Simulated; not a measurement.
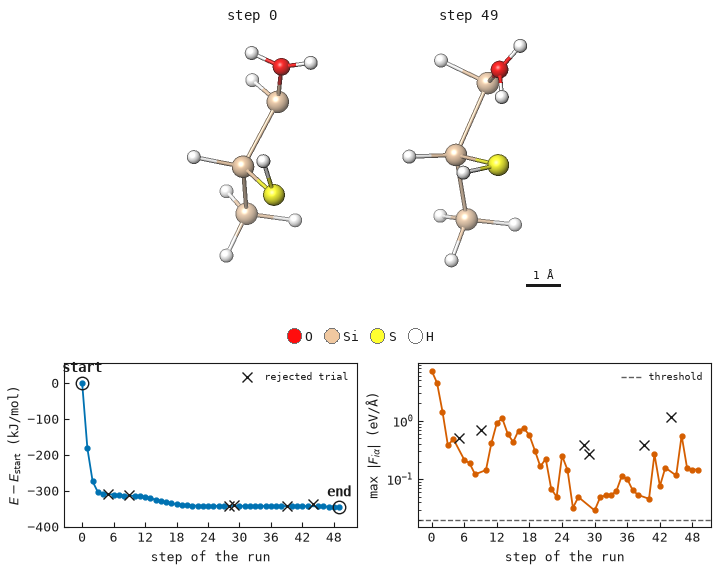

First and last geometry of a relaxation of Si3H8SO, with the history of the run. A ball-and-stick model, seen from a free direction.

The run was meant to prepare an end point of a later path (hydrogen shift) calculation, from a guessed geometry; whether the relaxed structure still is that end point isn't judged here.

Theory: RKS r2SCAN-D4/6-31G. (no spin polarisation; force threshold 0.02 eV/Å; at most 50 steps)

### Read the history and describe the run.

The relaxation stopped without meeting its thresholds, so the last structure isn't shown to be converged. It used up its limit of 50 steps. The largest move after the best rigid fit is that of an H atom, 1.65 Å. By element the largest moves are H 1.65 Å, S 0.97 Å, Si 0.87 Å, O 0.16 Å. Near-neighbour distances that change, for instance: H–S 4.185 → 2.060 Å, O–Si 1.606 → 2.033 Å, S–Si 2.133 → 2.368 Å, Si–Si 2.311 → 2.491 Å. Among the angles between lasting bonds that change: H–O–H 141.5° → 114.2°, O–Si–Si 111.6° → 86.2°, Si–O–H 98.7° → 119.3°. Among other motions, groups turn about S–Si by about 65°. Over 43 accepted moves (49 points after the start) the energy falls by 346.2 kJ/mol. Largest force component: 7.3 eV/Å at the start, 0.15 eV/Å at the end. The line search rejected the trial steps at points 5, 9, 28, 29, 39, 44 of the run, counted from 0. The run took 3.9 min on 2 threads of Arm Neoverse V2 (shared host), peak memory 0.19 GiB.

| step | E − E(0), kJ/mol | largest force component, eV/Å | note |
| --- | --- | --- | --- |
| 0 | 0.00 | 7.3004 |  |
| 1 | -182.11 | 4.4922 |  |
| 2 | -273.87 | 1.4469 |  |
| 3 | -303.76 | 0.3789 |  |
| 4 | -308.04 | 0.4888 |  |
| 5 | -307.47 | 0.5051 | rejected |
| 6 | -310.30 | 0.2161 |  |
| 7 | -311.80 | 0.1865 |  |
| 8 | -313.04 | 0.1208 |  |
| 9 | -312.76 | 0.6850 | rejected |
| 10 | -314.10 | 0.1433 |  |
| 12 | -316.39 | 0.9232 |  |
| 14 | -324.94 | 0.6010 |  |
| 16 | -331.88 | 0.6847 |  |
| 18 | -337.32 | 0.5630 |  |
| 20 | -340.31 | 0.1651 |  |
| 22 | -341.55 | 0.0686 |  |
| 24 | -341.82 | 0.2523 |  |
| 26 | -342.04 | 0.0322 |  |
| 28 | -341.99 | 0.3906 | rejected |
| 31 | -342.29 | 0.0486 |  |
| 33 | -342.33 | 0.0526 |  |
| 35 | -342.37 | 0.1140 |  |
| 37 | -342.40 | 0.0644 |  |
| 39 | -342.31 | 0.3881 | rejected |
| 41 | -342.49 | 0.2680 |  |
| 43 | -342.67 | 0.1572 |  |
| 45 | -343.30 | 0.1157 |  |
| 47 | -344.77 | 0.1558 |  |
| 49 | -346.21 | 0.1460 |  |
